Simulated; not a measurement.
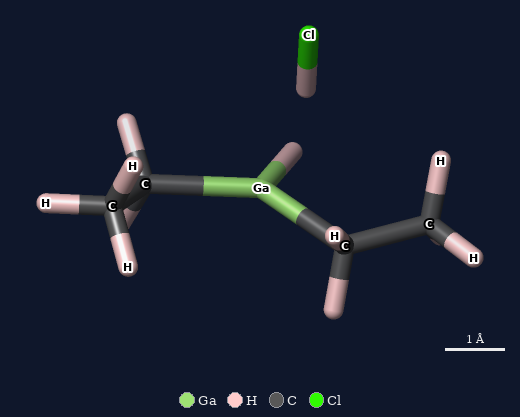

Figure 1. The input geometry (stick view, seen at a tilt). Sticks mark near contacts. Bond lengths as drawn: Cl–H 1.44 Å, C–C 1.53 Å, C–Ga 1.99 Å, C–H 1.11 Å and Ga–H 1.69 Å.

**Molecular dynamics of C₄H₁₂ClGa (part 1 of 3)**

C₄H₁₂ClGa, computed with RKS PBE/def2-SVP.

It belongs to a series of runs on one base structure; here: dynamics from the highest image of the converged band.

## The input
```yaml
crystal:
  periodic: [false, false, false]
  atoms:
    - { symbol: Ga, position_ang: [0.02275, 0.224014, -0.247828] }
    - { symbol: H, position_ang: [-0.090988, 0.52978, 1.408196] }
    - { symbol: C, position_ang: [1.867116, 0.486711, -0.940052] }
    - { symbol: H, position_ang: [2.015284, -0.255406, -1.754477] }
    - { symbol: H, position_ang: [1.875089, 1.481914, -1.43916] }
    - { symbol: C, position_ang: [2.977136, 0.387379, 0.111393] }
    - { symbol: H, position_ang: [3.984245, 0.537586, -0.33313] }
    - { symbol: H, position_ang: [2.856276, 1.14792, 0.910653] }
    - { symbol: H, position_ang: [2.979151, -0.604563, 0.607665] }
    - { symbol: C, position_ang: [-1.760379, 0.0771, -1.113202] }
    - { symbol: H, position_ang: [-2.360584, -0.614363, -0.484684] }
    - { symbol: H, position_ang: [-2.239682, 1.07529, -0.999716] }
    - { symbol: C, position_ang: [-1.75365, -0.366557, -2.581167] }
    - { symbol: H, position_ang: [-2.780502, -0.412299, -3.003616] }
    - { symbol: H, position_ang: [-1.171871, 0.32536, -3.225456] }
    - { symbol: H, position_ang: [-1.308969, -1.375519, -2.706757] }
    - { symbol: Cl, position_ang: [0.282912, -2.089952, 1.190576] }
    - { symbol: H, position_ang: [0.077763, -0.720798, 1.576965] }
basis:
  gaussian: { orbitals: def2-SVP }
hamiltonian:
  xc: pbe
md:
  timestep: 0.5
  n_steps: 151
  ensemble: nve
  temperature: 100.0
  initial_velocities: maxwell_boltzmann
  seed: 2199
```

Command:
```bash
dft run input.yaml --threads 4 --pin off --max-ram 5120MiB --backend cpu --events-out ev --progress --plain --runs-dir out
```

## The program's output
```
Engine: dft, x86_64-unknown-linux-gnu
Functional definition: PBE
  parameter kappa = 0.804
  parameter beta = 0.06672455060314922
  exchange = pbe_x(kappa = kappa, mu = beta*pi^2/3)
  correlation = pbe_c(beta = beta)
1878 factors; their error is unknown
mean field evaluation 1: about -69191.4988 eV, gradient 9.0e1 eV
mean field evaluation 2: about -69149.2358 eV, gradient 1.5e2 eV
mean field evaluation 4: about -69211.1963 eV, gradient 6.1e0 eV
mean field evaluation 8: about -69211.3201 eV, gradient 1.9e-1 eV
mean field evaluation 16: about -69211.2357 eV, gradient 7.9e-4 eV
mean field -69211.23565375 eV, -2543.4659972148 hartree, gradient 1.5e-5 eV, S^2 0.000000; 0 other end points of the search recorded, 0 dependent functions left out
the calculation of the forces begins
reference -69211.23569677 eV, -2543.4659987957 hartree; 42, 42 occupied and 124, 124 virtual orbitals, 1878 factors
md step     0: t =     0.00 fs  T =   100.0 K  F+E_penalty+E_count = -69211.23565375 eV  E_kin = 0.206816 eV  conserved = -69211.02883775 eV  (30 SCF iters)
these checks for a lower state are left out or cut short: starts, cluster_reference, orbital_swaps, neighbouring_geometries, increment
1878 factors; their error is unknown
mean field -69211.23109748 eV, -2543.4658297751 hartree, gradient 1.9e-5 eV, S^2 0.000000; 0 other end points of the search recorded, 0 dependent functions left out
the calculation of the forces begins
reference -69211.23114052 eV, -2543.4658313567 hartree; 42, 42 occupied and 124, 124 virtual orbitals, 1878 factors
md step     1: t =     0.50 fs  T =    97.8 K  F+E_penalty+E_count = -69211.23109748 eV  E_kin = 0.202331 eV  conserved = -69211.02876634 eV  (30 SCF iters)
[... from here on the SCF iterations and repeated set-up lines of each step are left out, up to the last step ...]
md step     2: t =     1.00 fs  T =    91.8 K  F+E_penalty+E_count = -69211.21842348 eV  E_kin = 0.189834 eV  conserved = -69211.02858928 eV  (30 SCF iters)
md step     3: t =     1.50 fs  T =    83.2 K  F+E_penalty+E_count = -69211.20038973 eV  E_kin = 0.172031 eV  conserved = -69211.02835911 eV  (30 SCF iters)
md step     4: t =     2.00 fs  T =    73.7 K  F+E_penalty+E_count = -69211.18060482 eV  E_kin = 0.152466 eV  conserved = -69211.02813841 eV  (30 SCF iters)
md step     5: t =     2.50 fs  T =    65.1 K  F+E_penalty+E_count = -69211.16254328 eV  E_kin = 0.134561 eV  conserved = -69211.02798179 eV  (30 SCF iters)
md step     6: t =     3.00 fs  T =    58.4 K  F+E_penalty+E_count = -69211.14867888 eV  E_kin = 0.120756 eV  conserved = -69211.02792262 eV  (30 SCF iters)
md step     7: t =     3.50 fs  T =    54.1 K  F+E_penalty+E_count = -69211.13995446 eV  E_kin = 0.111989 eV  conserved = -69211.02796567 eV  (31 SCF iters)
md step     8: t =     4.00 fs  T =    52.0 K  F+E_penalty+E_count = -69211.13570508 eV  E_kin = 0.107618 eV  conserved = -69211.02808678 eV  (31 SCF iters)
md step     9: t =     4.50 fs  T =    51.2 K  F+E_penalty+E_count = -69211.13403146 eV  E_kin = 0.105789 eV  conserved = -69211.02824263 eV  (31 SCF iters)
md step    10: t =     5.00 fs  T =    50.3 K  F+E_penalty+E_count = -69211.13249922 eV  E_kin = 0.104120 eV  conserved = -69211.02837953 eV  (31 SCF iters)
md step    11: t =     5.50 fs  T =    48.6 K  F+E_penalty+E_count = -69211.12898613 eV  E_kin = 0.100537 eV  conserved = -69211.02844871 eV  (31 SCF iters)
md step    12: t =     6.00 fs  T =    45.5 K  F+E_penalty+E_count = -69211.12245053 eV  E_kin = 0.094031 eV  conserved = -69211.02841959 eV  (31 SCF iters)
md step    13: t =     6.50 fs  T =    41.2 K  F+E_penalty+E_count = -69211.11340328 eV  E_kin = 0.085112 eV  conserved = -69211.02829169 eV  (31 SCF iters)
md step    14: t =     7.00 fs  T =    36.7 K  F+E_penalty+E_count = -69211.10390015 eV  E_kin = 0.075801 eV  conserved = -69211.02809949 eV  (31 SCF iters)
md step    15: t =     7.50 fs  T =    33.4 K  F+E_penalty+E_count = -69211.09698063 eV  E_kin = 0.069073 eV  conserved = -69211.02790738 eV  (31 SCF iters)
md step    16: t =     8.00 fs  T =    32.8 K  F+E_penalty+E_count = -69211.09565623 eV  E_kin = 0.067867 eV  conserved = -69211.02778877 eV  (31 SCF iters)
md step    17: t =     8.50 fs  T =    35.8 K  F+E_penalty+E_count = -69211.10177091 eV  E_kin = 0.073974 eV  conserved = -69211.02779721 eV  (23 SCF iters)
md step    18: t =     9.00 fs  T =    42.2 K  F+E_penalty+E_count = -69211.11517902 eV  E_kin = 0.087237 eV  conserved = -69211.02794180 eV  (31 SCF iters)
md step    19: t =     9.50 fs  T =    51.0 K  F+E_penalty+E_count = -69211.13361015 eV  E_kin = 0.105429 eV  conserved = -69211.02818092 eV  (31 SCF iters)
md step    20: t =    10.00 fs  T =    60.4 K  F+E_penalty+E_count = -69211.15331126 eV  E_kin = 0.124872 eV  conserved = -69211.02843938 eV  (31 SCF iters)
md step    21: t =    10.50 fs  T =    68.5 K  F+E_penalty+E_count = -69211.17021284 eV  E_kin = 0.141575 eV  conserved = -69211.02863803 eV  (31 SCF iters)
md step    22: t =    11.00 fs  T =    73.7 K  F+E_penalty+E_count = -69211.18116205 eV  E_kin = 0.152439 eV  conserved = -69211.02872260 eV  (31 SCF iters)
md step    23: t =    11.50 fs  T =    75.5 K  F+E_penalty+E_count = -69211.18478159 eV  E_kin = 0.156103 eV  conserved = -69211.02867846 eV  (31 SCF iters)
md step    24: t =    12.00 fs  T =    74.1 K  F+E_penalty+E_count = -69211.18171117 eV  E_kin = 0.153180 eV  conserved = -69211.02853143 eV  (31 SCF iters)
md step    25: t =    12.50 fs  T =    70.5 K  F+E_penalty+E_count = -69211.17422331 eV  E_kin = 0.145890 eV  conserved = -69211.02833326 eV  (31 SCF iters)
md step    26: t =    13.00 fs  T =    66.4 K  F+E_penalty+E_count = -69211.16540846 eV  E_kin = 0.137263 eV  conserved = -69211.02814589 eV  (31 SCF iters)
md step    27: t =    13.50 fs  T =    62.9 K  F+E_penalty+E_count = -69211.15820448 eV  E_kin = 0.130183 eV  conserved = -69211.02802198 eV  (31 SCF iters)
md step    28: t =    14.00 fs  T =    61.2 K  F+E_penalty+E_count = -69211.15456353 eV  E_kin = 0.126572 eV  conserved = -69211.02799165 eV  (31 SCF iters)
md step    29: t =    14.50 fs  T =    61.4 K  F+E_penalty+E_count = -69211.15497216 eV  E_kin = 0.126916 eV  conserved = -69211.02805659 eV  (31 SCF iters)
md step    30: t =    15.00 fs  T =    63.0 K  F+E_penalty+E_count = -69211.15842192 eV  E_kin = 0.130231 eV  conserved = -69211.02819103 eV  (31 SCF iters)
md step    31: t =    15.50 fs  T =    65.0 K  F+E_penalty+E_count = -69211.16280532 eV  E_kin = 0.134454 eV  conserved = -69211.02835176 eV  (31 SCF iters)
md step    32: t =    16.00 fs  T =    66.3 K  F+E_penalty+E_count = -69211.16560284 eV  E_kin = 0.137114 eV  conserved = -69211.02848838 eV  (31 SCF iters)
md step    33: t =    16.50 fs  T =    65.8 K  F+E_penalty+E_count = -69211.16468427 eV  E_kin = 0.136128 eV  conserved = -69211.02855608 eV  (31 SCF iters)
md step    34: t =    17.00 fs  T =    63.1 K  F+E_penalty+E_count = -69211.15902311 eV  E_kin = 0.130497 eV  conserved = -69211.02852612 eV  (31 SCF iters)
md step    35: t =    17.50 fs  T =    58.4 K  F+E_penalty+E_count = -69211.14913642 eV  E_kin = 0.120739 eV  conserved = -69211.02839761 eV  (31 SCF iters)
md step    36: t =    18.00 fs  T =    52.6 K  F+E_penalty+E_count = -69211.13708328 eV  E_kin = 0.108881 eV  conserved = -69211.02820234 eV  (30 SCF iters)
md step    37: t =    18.50 fs  T =    47.4 K  F+E_penalty+E_count = -69211.12594819 eV  E_kin = 0.097948 eV  conserved = -69211.02800059 eV  (31 SCF iters)
md step    38: t =    19.00 fs  T =    44.0 K  F+E_penalty+E_count = -69211.11889281 eV  E_kin = 0.091030 eV  conserved = -69211.02786299 eV  (31 SCF iters)
md step    39: t =    19.50 fs  T =    43.6 K  F+E_penalty+E_count = -69211.11806173 eV  E_kin = 0.090219 eV  conserved = -69211.02784306 eV  (31 SCF iters)
md step    40: t =    20.00 fs  T =    46.3 K  F+E_penalty+E_count = -69211.12375933 eV  E_kin = 0.095806 eV  conserved = -69211.02795297 eV  (31 SCF iters)
md step    41: t =    20.50 fs  T =    51.3 K  F+E_penalty+E_count = -69211.13426272 eV  E_kin = 0.106106 eV  conserved = -69211.02815696 eV  (31 SCF iters)
md step    42: t =    21.00 fs  T =    57.1 K  F+E_penalty+E_count = -69211.14637907 eV  E_kin = 0.117994 eV  conserved = -69211.02838462 eV  (31 SCF iters)
md step    43: t =    21.50 fs  T =    61.9 K  F+E_penalty+E_count = -69211.15653437 eV  E_kin = 0.127974 eV  conserved = -69211.02856006 eV  (32 SCF iters)
md step    44: t =    22.00 fs  T =    64.5 K  F+E_penalty+E_count = -69211.16195549 eV  E_kin = 0.133326 eV  conserved = -69211.02862959 eV  (32 SCF iters)
md step    45: t =    22.50 fs  T =    64.3 K  F+E_penalty+E_count = -69211.16150921 eV  E_kin = 0.132930 eV  conserved = -69211.02857911 eV  (32 SCF iters)
md step    46: t =    23.00 fs  T =    61.6 K  F+E_penalty+E_count = -69211.15593508 eV  E_kin = 0.127501 eV  conserved = -69211.02843432 eV  (32 SCF iters)
md step    47: t =    23.50 fs  T =    57.6 K  F+E_penalty+E_count = -69211.14745929 eV  E_kin = 0.119212 eV  conserved = -69211.02824713 eV  (32 SCF iters)
md step    48: t =    24.00 fs  T =    53.6 K  F+E_penalty+E_count = -69211.13898595 eV  E_kin = 0.110908 eV  conserved = -69211.02807793 eV  (32 SCF iters)
md step    49: t =    24.50 fs  T =    50.9 K  F+E_penalty+E_count = -69211.13316018 eV  E_kin = 0.105185 eV  conserved = -69211.02797491 eV  (32 SCF iters)
md step    50: t =    25.00 fs  T =    50.1 K  F+E_penalty+E_count = -69211.13160434 eV  E_kin = 0.103642 eV  conserved = -69211.02796227 eV  (31 SCF iters)
md step    51: t =    25.50 fs  T =    51.5 K  F+E_penalty+E_count = -69211.13452548 eV  E_kin = 0.106489 eV  conserved = -69211.02803676 eV  (31 SCF iters)
md step    52: t =    26.00 fs  T =    54.4 K  F+E_penalty+E_count = -69211.14075786 eV  E_kin = 0.112586 eV  conserved = -69211.02817186 eV  (31 SCF iters)
md step    53: t =    26.50 fs  T =    58.0 K  F+E_penalty+E_count = -69211.14817893 eV  E_kin = 0.119852 eV  conserved = -69211.02832664 eV  (31 SCF iters)
md step    54: t =    27.00 fs  T =    60.9 K  F+E_penalty+E_count = -69211.15436072 eV  E_kin = 0.125905 eV  conserved = -69211.02845601 eV  (31 SCF iters)
md step    55: t =    27.50 fs  T =    62.3 K  F+E_penalty+E_count = -69211.15729157 eV  E_kin = 0.128772 eV  conserved = -69211.02851936 eV  (30 SCF iters)
md step    56: t =    28.00 fs  T =    61.7 K  F+E_penalty+E_count = -69211.15601008 eV  E_kin = 0.127518 eV  conserved = -69211.02849254 eV  (30 SCF iters)
md step    57: t =    28.50 fs  T =    59.3 K  F+E_penalty+E_count = -69211.15098484 eV  E_kin = 0.122610 eV  conserved = -69211.02837507 eV  (30 SCF iters)
md step    58: t =    29.00 fs  T =    56.0 K  F+E_penalty+E_count = -69211.14410511 eV  E_kin = 0.115909 eV  conserved = -69211.02819616 eV  (31 SCF iters)
md step    59: t =    29.50 fs  T =    53.3 K  F+E_penalty+E_count = -69211.13820378 eV  E_kin = 0.110193 eV  conserved = -69211.02801073 eV  (31 SCF iters)
md step    60: t =    30.00 fs  T =    52.4 K  F+E_penalty+E_count = -69211.13618425 eV  E_kin = 0.108299 eV  conserved = -69211.02788533 eV  (31 SCF iters)
md step    61: t =    30.50 fs  T =    54.2 K  F+E_penalty+E_count = -69211.14000000 eV  E_kin = 0.112130 eV  conserved = -69211.02786983 eV  (31 SCF iters)
md step    62: t =    31.00 fs  T =    58.9 K  F+E_penalty+E_count = -69211.14988389 eV  E_kin = 0.121908 eV  conserved = -69211.02797600 eV  (31 SCF iters)
md step    63: t =    31.50 fs  T =    65.8 K  F+E_penalty+E_count = -69211.16416871 eV  E_kin = 0.135998 eV  conserved = -69211.02817063 eV  (30 SCF iters)
md step    64: t =    32.00 fs  T =    73.2 K  F+E_penalty+E_count = -69211.17981090 eV  E_kin = 0.151425 eV  conserved = -69211.02838640 eV  (30 SCF iters)
md step    65: t =    32.50 fs  T =    79.7 K  F+E_penalty+E_count = -69211.19342547 eV  E_kin = 0.164874 eV  conserved = -69211.02855113 eV  (30 SCF iters)
md step    66: t =    33.00 fs  T =    84.0 K  F+E_penalty+E_count = -69211.20240939 eV  E_kin = 0.173795 eV  conserved = -69211.02861480 eV  (30 SCF iters)
md step    67: t =    33.50 fs  T =    85.7 K  F+E_penalty+E_count = -69211.20572811 eV  E_kin = 0.177163 eV  conserved = -69211.02856507 eV  (30 SCF iters)
md step    68: t =    34.00 fs  T =    84.9 K  F+E_penalty+E_count = -69211.20411269 eV  E_kin = 0.175684 eV  conserved = -69211.02842883 eV  (30 SCF iters)
md step    69: t =    34.50 fs  T =    82.9 K  F+E_penalty+E_count = -69211.19965571 eV  E_kin = 0.171398 eV  conserved = -69211.02825784 eV  (30 SCF iters)
md step    70: t =    35.00 fs  T =    80.7 K  F+E_penalty+E_count = -69211.19501347 eV  E_kin = 0.166905 eV  conserved = -69211.02810858 eV  (30 SCF iters)
md step    71: t =    35.50 fs  T =    79.5 K  F+E_penalty+E_count = -69211.19252276 eV  E_kin = 0.164499 eV  conserved = -69211.02802408 eV  (30 SCF iters)
md step    72: t =    36.00 fs  T =    80.0 K  F+E_penalty+E_count = -69211.19352132 eV  E_kin = 0.165499 eV  conserved = -69211.02802241 eV  (30 SCF iters)
md step    73: t =    36.50 fs  T =    82.2 K  F+E_penalty+E_count = -69211.19805034 eV  E_kin = 0.169955 eV  conserved = -69211.02809537 eV  (30 SCF iters)
md step    74: t =    37.00 fs  T =    85.5 K  F+E_penalty+E_count = -69211.20496854 eV  E_kin = 0.176752 eV  conserved = -69211.02821622 eV  (30 SCF iters)
md step    75: t =    37.50 fs  T =    89.0 K  F+E_penalty+E_count = -69211.21238159 eV  E_kin = 0.184035 eV  conserved = -69211.02834641 eV  (30 SCF iters)
md step    76: t =    38.00 fs  T =    91.8 K  F+E_penalty+E_count = -69211.21824975 eV  E_kin = 0.189803 eV  conserved = -69211.02844662 eV  (30 SCF iters)
md step    77: t =    38.50 fs  T =    93.1 K  F+E_penalty+E_count = -69211.22101722 eV  E_kin = 0.192533 eV  conserved = -69211.02848395 eV  (31 SCF iters)
md step    78: t =    39.00 fs  T =    92.7 K  F+E_penalty+E_count = -69211.22013349 eV  E_kin = 0.191694 eV  conserved = -69211.02843973 eV  (32 SCF iters)
md step    79: t =    39.50 fs  T =    90.9 K  F+E_penalty+E_count = -69211.21634007 eV  E_kin = 0.188023 eV  conserved = -69211.02831689 eV  (32 SCF iters)
md step    80: t =    40.00 fs  T =    88.7 K  F+E_penalty+E_count = -69211.21160990 eV  E_kin = 0.183466 eV  conserved = -69211.02814364 eV  (32 SCF iters)
md step    81: t =    40.50 fs  T =    87.4 K  F+E_penalty+E_count = -69211.20868369 eV  E_kin = 0.180712 eV  conserved = -69211.02797130 eV  (31 SCF iters)
md step    82: t =    41.00 fs  T =    88.2 K  F+E_penalty+E_count = -69211.21026472 eV  E_kin = 0.182406 eV  conserved = -69211.02785866 eV  (32 SCF iters)
md step    83: t =    41.50 fs  T =    92.0 K  F+E_penalty+E_count = -69211.21810667 eV  E_kin = 0.190257 eV  conserved = -69211.02784982 eV  (31 SCF iters)
md step    84: t =    42.00 fs  T =    98.8 K  F+E_penalty+E_count = -69211.23233869 eV  E_kin = 0.204385 eV  conserved = -69211.02795348 eV  (31 SCF iters)
md step    85: t =    42.50 fs  T =   107.9 K  F+E_penalty+E_count = -69211.25133888 eV  E_kin = 0.223203 eV  conserved = -69211.02813608 eV  (31 SCF iters)
md step    86: t =    43.00 fs  T =   117.9 K  F+E_penalty+E_count = -69211.27225627 eV  E_kin = 0.243922 eV  conserved = -69211.02833412 eV  (31 SCF iters)
md step    87: t =    43.50 fs  T =   127.4 K  F+E_penalty+E_count = -69211.29199306 eV  E_kin = 0.263513 eV  conserved = -69211.02847998 eV  (31 SCF iters)
md step    88: t =    44.00 fs  T =   135.3 K  F+E_penalty+E_count = -69211.30825244 eV  E_kin = 0.279724 eV  conserved = -69211.02852850 eV  (30 SCF iters)
md step    89: t =    44.50 fs  T =   141.1 K  F+E_penalty+E_count = -69211.32024087 eV  E_kin = 0.291768 eV  conserved = -69211.02847320 eV  (30 SCF iters)
md step    90: t =    45.00 fs  T =   145.3 K  F+E_penalty+E_count = -69211.32877849 eV  E_kin = 0.300433 eV  conserved = -69211.02834515 eV  (30 SCF iters)
```

The PBE/def2-SVP dynamics run behind this (18 atoms in its input) took 8.1 min of wall time on 4 threads of Intel Xeon Platinum 8259CL (Skylake/Cascade Lake), with a peak memory of 0.3 GiB. The host was shared with other jobs. The program was a development build.
